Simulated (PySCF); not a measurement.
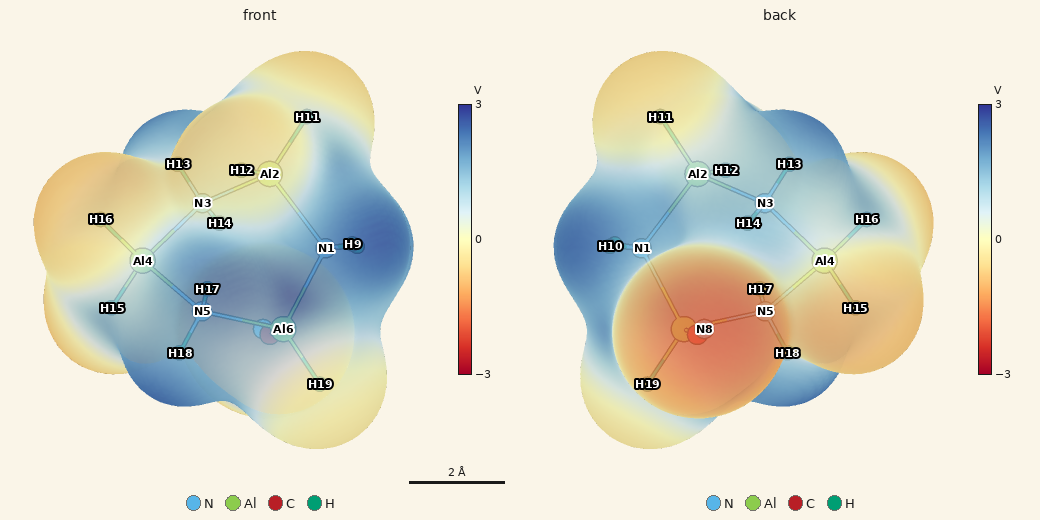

The picture shows: CH$_{11}$Al$_{3}$N$_{4}$ (SMILES N#[C][AlH-]1[NH2+][AlH2-][NH2+][AlH2-][NH2+]1). The molecular electrostatic potential painted on the density surface at 0.002 e/bohr³, seen from the front and from behind; red is negative and blue positive.

Geometry: PBE0-D3(BJ)/def2-SVP.

Computed with PBE0/pcSseg-1, SCF density, gas phase, non-relativistic (PySCF 2.14.0).

The calculation's input:

```
{"job": {"kind": "nmr", "xc": "PBE0", "basis": "pcSseg-1"}, "charge": 0, "multiplicity": 1}
N      0.352862     1.252677     1.376134
Al     1.692595    -0.124119     0.917854
N      0.575844    -1.544072     0.178501
Al    -0.049100    -1.198451    -1.646799
N     -0.446460     0.738912    -1.499234
Al    -1.167289     1.360239     0.180509
C     -2.238562    -0.131951     0.905440
N     -2.706067    -1.071475     1.406036
H      0.850668     2.145258     1.434321
H      0.000856     1.087337     2.323593
H      2.417820    -0.611825     2.251393
H      2.502689     0.536092    -0.295623
H      1.135933    -2.401224     0.160048
H     -0.223423    -1.765044     0.783335
H     -1.436043    -1.923459    -1.938073
H      1.208312    -1.373831    -2.614019
H      0.416342     1.246400    -1.721242
H     -1.092051     0.974592    -2.258214
H     -1.816104     2.802213     0.083844
```

Run with:

```sh
OMP_NUM_THREADS=1 python cluster_run.py task.json out
```

Q: Where is the surface potential most negative and most positive?

A: The most negative region (about −1.8 V) lies over N8, the most positive (about +2.5 V) over H9. N8 is a likely acceptor of a hydrogen bond.

Cost: the PBE0/pcSseg-1 NMR shielding run behind this (19 atoms in its input) took 34 s of wall time on one thread of AMD EPYC 9R45, with a peak memory of 1 GiB. The host was shared with other jobs.
